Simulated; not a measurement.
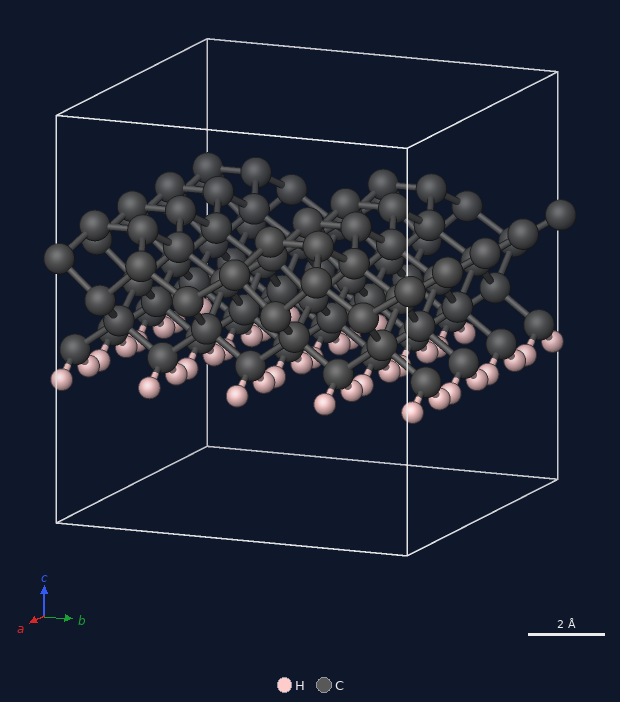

Figure 1. The structure as given in the input (ball-and-stick view of the 2 × 2 repeat of the cell, with the vacuum cut short, seen slightly off an axis). An atom can appear more than once, as a periodic image.

# Molecular dynamics of C5H2 (part 1 of 2)

System: C5H2 (slab, 28 atoms in the cell).
Method: DFT PBE, scalar-relativistic, plane waves, PAW, PAW set soft_1, no spin polarisation.

The input holds or restrains some coordinates. It belongs to a series of runs on one base structure; here: dynamics from the start.

### What the program printed
```
Warning: md: disabling space-group detection — thermal motion breaks the input geometry's symmetry, so no spatial operation reduces the k-mesh or symmetrises the density; time reversal is kept, so that k and −k are solved as one point where they differ and the mesh holds both, and exact exchange and, on two spinor components, a DFT+U term hold to it where the run has them: on two components no moment then forms, and a state that bears one, which a typed moment (crystal.atoms[].spin; refused beside efield: under a hybrid functional) reaches, can lie lower, under hf by electronvolts; crystal.symmetry.detect: false (a key that needs symmetry detection or time reversal refuses this as the deck is read) with time_reversal: false beside it drops time reversal too
Engine: dft, aarch64-unknown-linux-gnu
Pseudopotentials: kind: paw
Pseudopotential: H, paw, valence charge 1, recommended cutoff 420 eV (normal), [file]
Pseudopotential: C, paw, valence charge 4, recommended cutoff 420 eV (normal), [file]
Functional definition: PBE
  parameter kappa = 0.804
  parameter beta = 0.06672455060314922
  exchange = pbe_x(kappa = kappa, mu = beta*pi^2/3)
  correlation = pbe_c(beta = beta)
Crystal: 28 atoms, lattice volume = 386.545 Å³
Basis set: ecut = 420 eV, 7551 PW (Γ), exchange–correlation on 72×72×216 points (8 copies of the dense FFT grid, shifted against one another)
Bands: 72, of which v1, the nominal top of the filled ones, is band 44 counted from 1 (43 counted from 0)
Symmetry: 1 space group operations
k-points: 4
Non-local potential: H, projectors of the file, l = 0: 2, l = 1: 1
Non-local potential: C, projectors of the file, l = 0: 2, l = 1: 2, l = 2: 1
PAW form: soft (Blöchl's): semilocal exchange-correlation on the pseudo side does not see the compensation charge
PAW one-centre angular grid: H, 110 points (default); XC on 64 Gauss nodes
PAW one-centre angular grid: C, 110 points (default); XC on 64 Gauss nodes
Initial density: superposition of atomic densities (neutral atoms: chi_scale 0, normalization atom)
Initial wavefunctions: pseudopotential atomic-orbital guess
Functional: x = pbe(κ = 0.804, μ = 0.2195149727645171), c = pbe(β = 0.06672455060314922)
SCF iter   1: F=—  HF=-5135.230260 eV  |F-HF|=—  |Δ(HF+E_count)|=         —  Δρ=9.40e-2  dr2=3.19e1  ethr=3.10e-3  ⟨swp⟩=8.0  Hψ=1616  notcnv=0  defer=41
preconditioner: auto → Resta (q_TF=auto, 2.132 Å⁻¹)  ε∞=2.1  [insulator: Δε(μ)=2.223 eV  Ē_g=16.725 eV  σ=0.020 eV  W_gap=1.00  n_scr=66 (ndim 8)  ℏωp=17.7 eV  f_vac=0.528  D(μ)=0.00/eV (n_scr^D=0)  ε∞_Penn≈2.1  vacuum switching on, ρ_ref=2.0e-2 e/Å³]
SCF iter   2: F=—  HF=-5125.262995 eV  |F-HF|=—  |Δ(HF+E_count)|=    9.97e0  Δρ=4.35e-2  dr2=5.80e0  ethr=3.10e-3  ⟨swp⟩=3.8  Hψ=648  notcnv=0  defer=88
SCF iter   3: F=—  HF=-5123.413219 eV  |F-HF|=—  |Δ(HF+E_count)|=    1.85e0  Δρ=8.92e-3  dr2=4.26e-1  ethr=3.10e-3  ⟨swp⟩=4.2  Hψ=656  notcnv=0  defer=88
SCF iter   4: F=—  HF=-5123.358393 eV  |F-HF|=—  |Δ(HF+E_count)|=   5.48e-2  Δρ=2.84e-3  dr2=5.38e-2  ethr=4.84e-4  ⟨swp⟩=4.2  Hψ=492  notcnv=0  defer=88
SCF iter   5: F=—  HF=-5123.357452 eV  |F-HF|=—  |Δ(HF+E_count)|=   9.40e-4  Δρ=1.17e-3  dr2=3.44e-3  ethr=6.11e-5  ⟨swp⟩=4.0  Hψ=403  notcnv=0  defer=88
SCF iter   6: F=—  HF=-5123.359758 eV  |F-HF|=—  |Δ(HF+E_count)|=   2.31e-3  Δρ=4.87e-4  dr2=1.12e-3  ethr=3.91e-6  ⟨swp⟩=2.8  Hψ=397  notcnv=0  defer=88
SCF iter   7: F=—  HF=-5123.359923 eV  |F-HF|=—  |Δ(HF+E_count)|=   1.65e-4  Δρ=2.99e-4  dr2=5.23e-4  ethr=1.28e-6  ⟨swp⟩=2.0  Hψ=343  notcnv=0  defer=88
SCF iter   8: F=—  HF=-5123.359861 eV  |F-HF|=—  |Δ(HF+E_count)|=   6.12e-5  Δρ=7.00e-5  dr2=1.55e-5  ethr=5.94e-7  ⟨swp⟩=2.0  Hψ=256  notcnv=0  defer=88
SCF iter   9: F=—  HF=-5123.360162 eV  |F-HF|=—  |Δ(HF+E_count)|=   3.00e-4  Δρ=2.42e-5  dr2=1.18e-6  ethr=1.76e-8  ⟨swp⟩=2.0  Hψ=415  notcnv=0  defer=88
SCF iter  10: F=—  HF=-5123.360163 eV  |F-HF|=—  |Δ(HF+E_count)|=   1.41e-6  Δρ=5.24e-6  dr2=7.29e-8  ethr=1.34e-9  ⟨swp⟩=2.0  Hψ=375  notcnv=0  defer=88
SCF iter  11: F=-5123.360163 eV  HF=-5123.360163 eV  |F-HF|=3.63e-9  |Δ(HF+E_count)|=   6.66e-8  Δρ=1.29e-6  dr2=4.13e-9  ethr=3.18e-11  ⟨swp⟩=5.0  Hψ=938  notcnv=0
SCF 1 converged in 11 iterations: F = -5123.360163 eV  dr2 = 4.13e-9
  greatest PAW one-centre occupation: 0.669 electrons in one spin orbital (limit 2), on the C atom at site 17 (counted from 0), in its partial waves of l = 0
md step     0: t =     0.00 fs  T =   500.0 K  F+E_penalty+E_count = -5123.36016322 eV  E_kin = 0.775560 eV  (11 SCF iters)
Initial density: handed on by an earlier stage of this run
Initial wavefunctions: those handed on with the density
iter 1 solved again at ethr=7.76e-6 eV; its pass at ethr=3.10e-3 eV (dr2=6.83e-3 eV) is discarded
SCF iter   1: F=—  HF=-5123.347426 eV  |F-HF|=—  |Δ(HF+E_count)|=         —  Δρ=1.44e-3  dr2=6.93e-3  ethr=7.76e-6  ⟨swp⟩=7.2  Hψ=1569  notcnv=0
preconditioner: auto → Resta (q_TF=auto, 2.132 Å⁻¹)  ε∞=2.3  [insulator: Δε(μ)=0.848 eV  Ē_g=15.256 eV  σ=0.020 eV  W_gap=1.00  n_scr=66 (ndim 8)  ℏωp=17.7 eV  f_vac=0.561  D(μ)=0.00/eV (n_scr^D=0)  ε∞_Penn≈2.3  vacuum switching on, ρ_ref=1.7e-2 e/Å³]
SCF iter   2: F=—  HF=-5123.346009 eV  |F-HF|=—  |Δ(HF+E_count)|=   1.42e-3  Δρ=7.57e-4  dr2=2.11e-3  ethr=7.76e-6  ⟨swp⟩=2.0  Hψ=479  notcnv=0  defer=4
SCF iter   3: F=—  HF=-5123.345781 eV  |F-HF|=—  |Δ(HF+E_count)|=   2.28e-4  Δρ=4.20e-4  dr2=6.95e-4  ethr=2.40e-6  ⟨swp⟩=2.0  Hψ=400  notcnv=0  defer=4
SCF iter   4: F=—  HF=-5123.345684 eV  |F-HF|=—  |Δ(HF+E_count)|=   9.72e-5  Δρ=1.58e-4  dr2=5.38e-5  ethr=7.90e-7  ⟨swp⟩=1.8  Hψ=320  notcnv=0  defer=4
SCF iter   5: F=—  HF=-5123.345761 eV  |F-HF|=—  |Δ(HF+E_count)|=   7.76e-5  Δρ=5.34e-5  dr2=8.04e-6  ethr=6.12e-8  ⟨swp⟩=2.2  Hψ=432  notcnv=0  defer=4
SCF iter   6: F=—  HF=-5123.345959 eV  |F-HF|=—  |Δ(HF+E_count)|=   1.97e-4  Δρ=1.71e-5  dr2=7.81e-7  ethr=9.14e-9  ⟨swp⟩=2.0  Hψ=372  notcnv=0  defer=4
SCF iter   7: F=—  HF=-5123.345959 eV  |F-HF|=—  |Δ(HF+E_count)|=   7.98e-8  Δρ=4.12e-6  dr2=4.30e-8  ethr=8.87e-10  ⟨swp⟩=2.0  Hψ=403  notcnv=0  defer=4
SCF iter   8: F=-5123.345959 eV  HF=-5123.345959 eV  |F-HF|=2.27e-9  |Δ(HF+E_count)|=   2.29e-8  Δρ=1.19e-6  dr2=3.60e-9  ethr=3.18e-11  ⟨swp⟩=5.0  Hψ=906  notcnv=0
SCF 2 converged in 8 iterations: F = -5123.345959 eV  dr2 = 3.60e-9
  greatest PAW one-centre occupation: 0.670 electrons in one spin orbital (limit 2), on the C atom at site 17 (counted from 0), in its partial waves of l = 0
md step     1: t =     0.75 fs  T =   536.9 K  F+E_penalty+E_count = -5123.34595882 eV  E_kin = 0.832816 eV  (8 SCF iters)
[... from here on the SCF iterations and repeated set-up lines of each step are left out, up to the last step ...]
md step     2: t =     1.50 fs  T =   480.4 K  F+E_penalty+E_count = -5123.30524956 eV  E_kin = 0.745230 eV  (8 SCF iters)
md step     3: t =     2.25 fs  T =   469.5 K  F+E_penalty+E_count = -5123.24347260 eV  E_kin = 0.728302 eV  (8 SCF iters)
md step     4: t =     3.00 fs  T =   469.1 K  F+E_penalty+E_count = -5123.16151786 eV  E_kin = 0.727632 eV  (8 SCF iters)
md step     5: t =     3.75 fs  T =   546.8 K  F+E_penalty+E_count = -5123.06053809 eV  E_kin = 0.848183 eV  (5 SCF iters)
md step     6: t =     4.50 fs  T =   385.2 K  F+E_penalty+E_count = -5122.95674195 eV  E_kin = 0.597480 eV  (5 SCF iters)
md step     7: t =     5.25 fs  T =   285.5 K  F+E_penalty+E_count = -5122.86684700 eV  E_kin = 0.442852 eV  (5 SCF iters)
md step     8: t =     6.00 fs  T =   298.7 K  F+E_penalty+E_count = -5122.78783624 eV  E_kin = 0.463366 eV  (5 SCF iters)
md step     9: t =     6.75 fs  T =   235.2 K  F+E_penalty+E_count = -5122.72029637 eV  E_kin = 0.364826 eV  (5 SCF iters)
md step    10: t =     7.50 fs  T =   198.2 K  F+E_penalty+E_count = -5122.66969932 eV  E_kin = 0.307413 eV  (7 SCF iters)
md step    11: t =     8.25 fs  T =   227.9 K  F+E_penalty+E_count = -5122.63860928 eV  E_kin = 0.353470 eV  (5 SCF iters)
md step    12: t =     9.00 fs  T =   266.0 K  F+E_penalty+E_count = -5122.62940826 eV  E_kin = 0.412603 eV  (5 SCF iters)
md step    13: t =     9.75 fs  T =   307.3 K  F+E_penalty+E_count = -5122.63057416 eV  E_kin = 0.476642 eV  (5 SCF iters)
md step    14: t =    10.50 fs  T =   319.9 K  F+E_penalty+E_count = -5122.63876925 eV  E_kin = 0.496210 eV  (5 SCF iters)
md step    15: t =    11.25 fs  T =   336.6 K  F+E_penalty+E_count = -5122.65966593 eV  E_kin = 0.522114 eV  (5 SCF iters)
md step    16: t =    12.00 fs  T =   322.5 K  F+E_penalty+E_count = -5122.67888266 eV  E_kin = 0.500205 eV  (5 SCF iters)
md step    17: t =    12.75 fs  T =   337.4 K  F+E_penalty+E_count = -5122.68505574 eV  E_kin = 0.523381 eV  (6 SCF iters)
md step    18: t =    13.50 fs  T =   414.7 K  F+E_penalty+E_count = -5122.68270081 eV  E_kin = 0.643310 eV  (6 SCF iters)
md step    19: t =    14.25 fs  T =   395.8 K  F+E_penalty+E_count = -5122.67464594 eV  E_kin = 0.613920 eV  (5 SCF iters)
md step    20: t =    15.00 fs  T =   460.3 K  F+E_penalty+E_count = -5122.66560424 eV  E_kin = 0.713946 eV  (7 SCF iters)
md step    21: t =    15.75 fs  T =   541.0 K  F+E_penalty+E_count = -5122.65855222 eV  E_kin = 0.839147 eV  (5 SCF iters)
md step    22: t =    16.50 fs  T =   610.0 K  F+E_penalty+E_count = -5122.64741485 eV  E_kin = 0.946224 eV  (5 SCF iters)
md step    23: t =    17.25 fs  T =   563.9 K  F+E_penalty+E_count = -5122.63442041 eV  E_kin = 0.874709 eV  (5 SCF iters)
md step    24: t =    18.00 fs  T =   586.7 K  F+E_penalty+E_count = -5122.62207723 eV  E_kin = 0.909993 eV  (6 SCF iters)
md step    25: t =    18.75 fs  T =   515.3 K  F+E_penalty+E_count = -5122.60058896 eV  E_kin = 0.799317 eV  (5 SCF iters)
md step    26: t =    19.50 fs  T =   491.7 K  F+E_penalty+E_count = -5122.57146165 eV  E_kin = 0.762761 eV  (6 SCF iters)
md step    27: t =    20.25 fs  T =   457.4 K  F+E_penalty+E_count = -5122.53618286 eV  E_kin = 0.709467 eV  (5 SCF iters)
md step    28: t =    21.00 fs  T =   456.0 K  F+E_penalty+E_count = -5122.49492028 eV  E_kin = 0.707382 eV  (5 SCF iters)
md step    29: t =    21.75 fs  T =   438.5 K  F+E_penalty+E_count = -5122.44646185 eV  E_kin = 0.680146 eV  (5 SCF iters)
md step    30: t =    22.50 fs  T =   336.9 K  F+E_penalty+E_count = -5122.39550688 eV  E_kin = 0.522573 eV  (8 SCF iters)
md step    31: t =    23.25 fs  T =   323.1 K  F+E_penalty+E_count = -5122.35416486 eV  E_kin = 0.501091 eV  (6 SCF iters)
md step    32: t =    24.00 fs  T =   293.2 K  F+E_penalty+E_count = -5122.31906038 eV  E_kin = 0.454828 eV  (5 SCF iters)
md step    33: t =    24.75 fs  T =   300.8 K  F+E_penalty+E_count = -5122.27934099 eV  E_kin = 0.466529 eV  (5 SCF iters)
md step    34: t =    25.50 fs  T =   294.3 K  F+E_penalty+E_count = -5122.24756195 eV  E_kin = 0.456452 eV  (5 SCF iters)
md step    35: t =    26.25 fs  T =   300.1 K  F+E_penalty+E_count = -5122.23830296 eV  E_kin = 0.465565 eV  (6 SCF iters)
md step    36: t =    27.00 fs  T =   352.3 K  F+E_penalty+E_count = -5122.24252907 eV  E_kin = 0.546455 eV  (6 SCF iters)
md step    37: t =    27.75 fs  T =   404.9 K  F+E_penalty+E_count = -5122.25714514 eV  E_kin = 0.628079 eV  (6 SCF iters)
md step    38: t =    28.50 fs  T =   395.2 K  F+E_penalty+E_count = -5122.28724117 eV  E_kin = 0.612989 eV  (5 SCF iters)
md step    39: t =    29.25 fs  T =   383.0 K  F+E_penalty+E_count = -5122.32580282 eV  E_kin = 0.594072 eV  (5 SCF iters)
md step    40: t =    30.00 fs  T =   424.9 K  F+E_penalty+E_count = -5122.38637913 eV  E_kin = 0.659119 eV  (8 SCF iters)
md step    41: t =    30.75 fs  T =   505.8 K  F+E_penalty+E_count = -5122.47766807 eV  E_kin = 0.784572 eV  (6 SCF iters)
md step    42: t =    31.50 fs  T =   567.2 K  F+E_penalty+E_count = -5122.58463823 eV  E_kin = 0.879743 eV  (5 SCF iters)
md step    43: t =    32.25 fs  T =   606.4 K  F+E_penalty+E_count = -5122.69137814 eV  E_kin = 0.940601 eV  (5 SCF iters)
md step    44: t =    33.00 fs  T =   676.9 K  F+E_penalty+E_count = -5122.78294371 eV  E_kin = 1.049962 eV  (5 SCF iters)
md step    45: t =    33.75 fs  T =   734.0 K  F+E_penalty+E_count = -5122.85096761 eV  E_kin = 1.138473 eV  (5 SCF iters)
md step    46: t =    34.50 fs  T =   730.8 K  F+E_penalty+E_count = -5122.88470942 eV  E_kin = 1.133570 eV  (6 SCF iters)
md step    47: t =    35.25 fs  T =   645.7 K  F+E_penalty+E_count = -5122.88616096 eV  E_kin = 1.001504 eV  (5 SCF iters)
md step    48: t =    36.00 fs  T =   624.2 K  F+E_penalty+E_count = -5122.86241514 eV  E_kin = 0.968152 eV  (5 SCF iters)
md step    49: t =    36.75 fs  T =   600.7 K  F+E_penalty+E_count = -5122.81521147 eV  E_kin = 0.931723 eV  (5 SCF iters)
md step    50: t =    37.50 fs  T =   568.1 K  F+E_penalty+E_count = -5122.75032148 eV  E_kin = 0.881183 eV  (8 SCF iters)
md step    51: t =    38.25 fs  T =   511.0 K  F+E_penalty+E_count = -5122.67655412 eV  E_kin = 0.792665 eV  (5 SCF iters)
md step    52: t =    39.00 fs  T =   525.5 K  F+E_penalty+E_count = -5122.60735352 eV  E_kin = 0.815095 eV  (5 SCF iters)
md step    53: t =    39.75 fs  T =   533.3 K  F+E_penalty+E_count = -5122.55183675 eV  E_kin = 0.827190 eV  (5 SCF iters)
md step    54: t =    40.50 fs  T =   414.7 K  F+E_penalty+E_count = -5122.50315460 eV  E_kin = 0.643186 eV  (5 SCF iters)
md step    55: t =    41.25 fs  T =   388.4 K  F+E_penalty+E_count = -5122.45700382 eV  E_kin = 0.602481 eV  (6 SCF iters)
md step    56: t =    42.00 fs  T =   409.7 K  F+E_penalty+E_count = -5122.42085268 eV  E_kin = 0.635465 eV  (6 SCF iters)
md step    57: t =    42.75 fs  T =   403.0 K  F+E_penalty+E_count = -5122.40466870 eV  E_kin = 0.625107 eV  (5 SCF iters)
md step    58: t =    43.50 fs  T =   445.7 K  F+E_penalty+E_count = -5122.39830170 eV  E_kin = 0.691261 eV  (5 SCF iters)
md step    59: t =    44.25 fs  T =   453.1 K  F+E_penalty+E_count = -5122.38622797 eV  E_kin = 0.702791 eV  (5 SCF iters)
md step    60: t =    45.00 fs  T =   419.9 K  F+E_penalty+E_count = -5122.36832672 eV  E_kin = 0.651348 eV  (7 SCF iters)
md step    61: t =    45.75 fs  T =   355.0 K  F+E_penalty+E_count = -5122.35814484 eV  E_kin = 0.550587 eV  (6 SCF iters)
md step    62: t =    46.50 fs  T =   427.2 K  F+E_penalty+E_count = -5122.36761813 eV  E_kin = 0.662618 eV  (5 SCF iters)
md step    63: t =    47.25 fs  T =   481.3 K  F+E_penalty+E_count = -5122.39430567 eV  E_kin = 0.746495 eV  (5 SCF iters)
md step    64: t =    48.00 fs  T =   498.8 K  F+E_penalty+E_count = -5122.42959984 eV  E_kin = 0.773722 eV  (5 SCF iters)
md step    65: t =    48.75 fs  T =   512.2 K  F+E_penalty+E_count = -5122.47049856 eV  E_kin = 0.794486 eV  (5 SCF iters)
md step    66: t =    49.50 fs  T =   487.9 K  F+E_penalty+E_count = -5122.51421687 eV  E_kin = 0.756721 eV  (6 SCF iters)
md step    67: t =    50.25 fs  T =   515.8 K  F+E_penalty+E_count = -5122.55953184 eV  E_kin = 0.800065 eV  (5 SCF iters)
md step    68: t =    51.00 fs  T =   514.4 K  F+E_penalty+E_count = -5122.61333747 eV  E_kin = 0.797833 eV  (6 SCF iters)
automatic band count: iteration 1 solves 51 bands in pl
[...]
SCF iter   6: F=—  HF=-5122.652688 eV  |F-HF|=—  |Δ(HF+E_count)|=   1.99e-4  Δρ=1.94e-5  dr2=1.03e-6  ethr=9.12e-9  ⟨swp⟩=2.5  Hψ=434  notcnv=0
SCF iter   7: F=—  HF=-5122.652688 eV  |F-HF|=—  |Δ(HF+E_count)|=   6.34e-8  Δρ=4.57e-6  dr2=5.85e-8  ethr=1.17e-9  ⟨swp⟩=2.5  Hψ=473  notcnv=0
SCF iter   8: F=-5122.652688 eV  HF=-5122.652688 eV  |F-HF|=3.20e-9  |Δ(HF+E_count)|=   2.41e-8  Δρ=1.60e-6  dr2=6.50e-9  ethr=3.18e-11  ⟨swp⟩=5.0  Hψ=938  notcnv=0
SCF 181 converged in 8 iterations: F = -5122.652688 eV  dr2 = 6.50e-9
md step   180: t =   135.00 fs  T =   647.8 K  F+E_penalty+E_count = -5122.65268802 eV  E_kin = 1.004794 eV  (8 SCF iters)
```

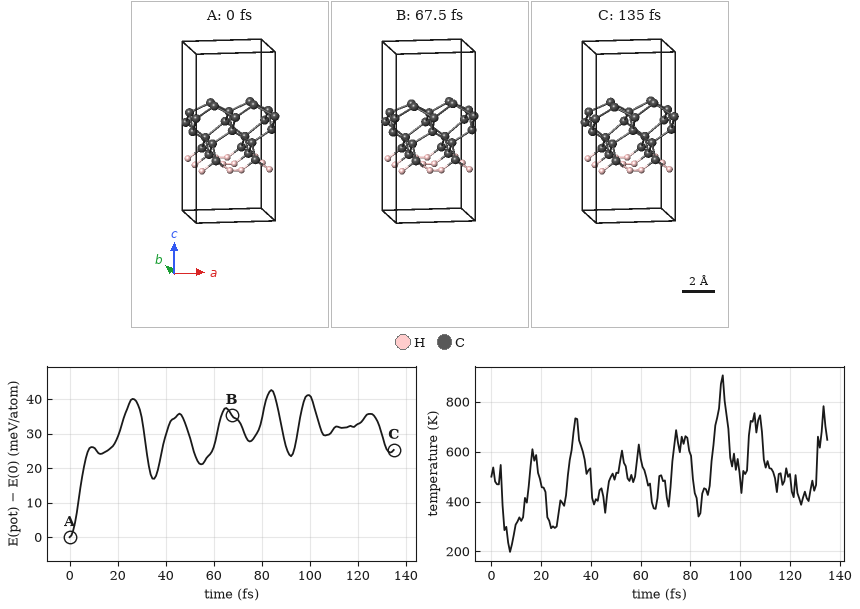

Figure 2. Frames of the molecular dynamics (ball-and-stick, simulation cell, with the vacuum cut short, seen slightly off an axis) above the curves, on which the letters mark them. The trajectory kept here has 181 frames over 135 fs. The temperature starts at 500 K, ranges from 198 to 906 K and averages 557 K over the second half. The potential energy ends 25.3 meV/atom above its first value. With the common drift removed, the root-mean-square displacement is 0.05 Å, and C26 has moved furthest (0.14 Å).

```
SCF converged after 8 iterations
Free energy (F): -5122.652688 eV
Harris-Foulkes:  -5122.652688 eV  (|F-HF|=3.20e-9)
Internal energy: -5122.652688 eV  (E = F + TS)
E sigma→0 (E₀):  -5122.652688 eV
Entropy (-TS):   -0.000000 eV (-0.000 meV/atom)
Fermi energy:    2.098679 eV
--- Per-component energies (eV) ---
  E_band       = -640.884464
  E_kinetic    = 1923.906945
  E_local      = -33345.578569  (includes V_loc(G=0)·N_el)
  E_nonlocal   = 471.305803
  E_hartree    = 15871.277375
  E_xc         = -1026.338324
  E_vxc        = -1270.850678  (∫ρ·V_xc dr)
  E_paw        = -2005.962244  (= ΣΔE_a)
  E_vpaw       = -162.214713  (= ΣTr[D̂ρ^β])
  E_aug_tail   = -0.009770  (compensation charges beyond the density's cutoff)
  E_ewald      = 12988.746096
  E_smearing   = -0.000000  (= −TS)
  E_closure    = -0.000000  (closes the sum)
  Σ components = -5122.652688   (vs F -5122.652688, Δ=0.00e0)
--- Forces (eV/Å), atoms counted from 1 ---
  atom   1  H     -8.95107460    -0.04818879     0.10049101
  atom   2  H      8.98003816    -0.09316432     0.04387706
  atom   3  H     -8.96524122    -0.05722543     0.05706567
  atom   4  H      8.97129558    -0.07035149     0.09814491
  atom   5  H     -8.96392105     0.06264761     0.05250773
  atom   6  H      8.97587699     0.06387046     0.08180826
  atom   7  H     -8.95023600     0.02213093     0.10217142
  atom   8  H      8.98406291     0.07591321     0.03943080
  atom   9  C     -0.24009826    -0.12897904     1.15419099
  atom  10  C      0.20388678    -0.28353200     1.06619094
  atom  11  C      0.18678535     0.14454516     1.08295798
  atom  12  C     -0.29548895     0.27166375     1.01291969
  atom  13  C      0.52911648     0.09273891    -3.03839293
  atom  14  C      0.72242590    -0.06227506    -3.68860781
  atom  15  C     -0.84064277    -0.29900820     1.24574868
  atom  16  C     -0.86292461    -0.24788416     1.20798037
  atom  17  C     -0.24189531    -0.73176706     0.47492525
  atom  18  C     -2.09573947     0.41739263     0.11450344
  atom  19  C      0.57091165     1.35246655    -0.16200914
  atom  20  C      1.65877417    -1.07049944    -0.54830974
  atom  21  C      0.60475035     0.87126875     0.70990093
  atom  22  C      1.94754754     1.34995335     0.26388382
  atom  23  C      1.65021588    -2.44990459    -0.25521875
  atom  24  C      0.31567504     0.26768045     1.31839714
  atom  25  C     -1.85948723    -0.73963391     1.00459438
  atom  26  C      0.25879547     1.23520131    -2.08419142
  atom  27  C      0.33090107     1.34495399    -1.02002127
  atom  28  C     -2.62428296    -1.29000973    -0.43480598
  max |Σ_I F_I| component: 1.33e-4 eV/Å
--- MD trajectory: 180 steps, t = 0.0 → 135.0 fs ---
  final state: T = 647.8 K   F+E_penalty+E_count = -5122.65268802 eV   E_kin = 1.004794 eV
```

Cost: the PBE dynamics run behind this (28 atoms in its input) took 22 min of wall time on one thread of Arm Neoverse N1, with a peak memory of 0.58 GiB. Command: `dft run input.yaml --threads 1 --pin off --max-ram 3072MiB --backend cpu --events-out ev --progress --plain --runs-dir out`. The host was shared with other jobs. The program was a development build.
